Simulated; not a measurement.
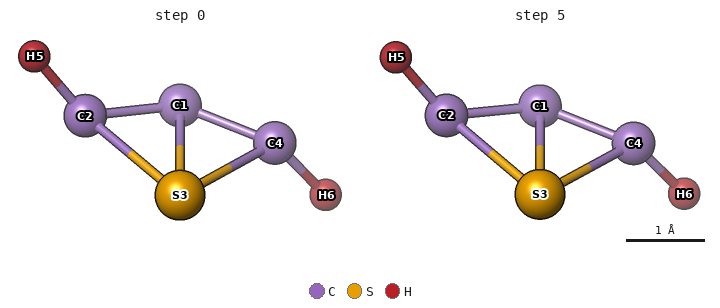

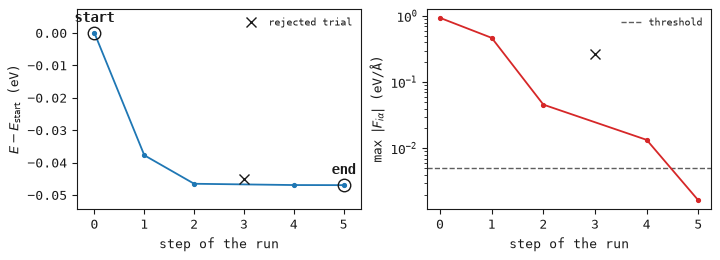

First and last geometry of a relaxation of C$_{3}$H$_{2}$S, with the history of the run. The picture is a ball-and-stick view, seen from a free direction.

The start comes from PBE-D4/def2-SVP.

The calculation used RKS PBE0-D4/def2-TZVP. Settings: force threshold 0.005 eV/Å; at most 150 steps.

What do the curves and the structures tell?

It converged. Over 4 accepted moves (5 points after the start) the energy falls by 0.047 eV. Largest force component: 0.94 eV/Å at the start, 0.0016 eV/Å at the end. The line search rejected the trial step at point 3 of the run, counted from 0. The largest moves after the best rigid fit, 0.026 Å, are those of H5 and H6. By element the largest moves are H 0.026 Å, C 0.019 Å, S 0.018 Å. Near-neighbour distances that change, for instance: C1–S3 1.968 → 1.931 Å, C2–S3 1.900 → 1.876 Å, C1–C2 1.342 → 1.322 Å, C2–H5 1.099 → 1.079 Å. The run took 18 s on 2 threads of Arm Neoverse V1, on a shared host.
